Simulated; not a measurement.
## BF$_{2}$: single-point calculation

- system: BF$_{2}$, multiplicity 2
- method: r2SCAN/def2-TZVPP, UKS

The geometry was optimised with wB97X-V/def2-SVP.

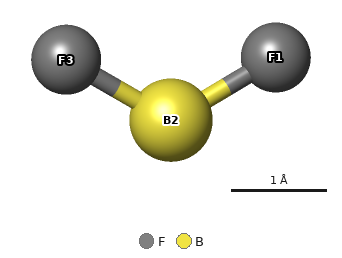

*The input geometry (ball-and-stick view, seen at an oblique angle; atoms are numbered from 1 in the order of the input).*

Bond lengths as drawn: B–F 1.31 Å.

**Input file**
```yaml
crystal:
  periodic: [false, false, false]
  atoms:
    - {symbol: F, position_ang: [1.168969, 0.449359, -0.355647]}
    - {symbol: B, position_ang: [-0.001018, -0.016899, 0.013743]}
    - {symbol: F, position_ang: [-1.110952, 0.522141, -0.433696]}
basis:
  gaussian:
    orbitals: def2-TZVPP
magnetization:
  spin_polarized: true
  initial_magnetization: 1
hamiltonian:
  xc: {name: r2SCAN}
```

Run on 1 thread of Intel Xeon @ 2.50GHz (Skylake/Cascade Lake), 32 GiB of memory available, shared host.

Run as:
```bash
dft run molecule.yaml --threads 1 --pin off --max-ram 3480MiB --events-out events.jsonl --progress --plain --runs-dir runs
```

**The program's output**
```
Functional definition: r2SCAN
  name "r2SCAN"
  parameter k0 = 0.174
  parameter k1 = 0.065
  parameter a1 = 4.9479
  exchange = r2scan_x(k0 = k0, k1 = k1, a1 = a1)
  correlation = r2scan_c
481 factors; their error is unknown
mean field evaluation 1: about -6109.1458 eV, gradient 2.7e1 eV
mean field evaluation 2: about -6105.3525 eV, gradient 4.6e1 eV
mean field evaluation 4: about -6111.0426 eV, gradient 4.4e-1 eV
mean field evaluation 8: about -6111.0413 eV, gradient 7.3e-3 eV
mean field evaluation 16: about -6111.0413 eV, gradient 8.1e-6 eV
mean field -6111.04133654 eV, -224.5766269053 hartree, gradient 8.1e-6 eV, S^2 0.752800; 0 other end points of the search recorded, 0 dependent functions left out
reference -6111.04134951 eV, -224.5766273819 hartree; 12, 11 occupied and 81, 82 virtual orbitals, 481 factors
Total energy: -6111.04134951 eV, -224.5766273819 hartree
```

**Results in brief**

```csv
quantity,value
outcome,converged
total energy,−224.576627 hartree
basis functions,93
⟨S²⟩,0.753
SCF solution under orbital rotations,stable
wall time,2.6 s
peak memory,0.16 GiB
```
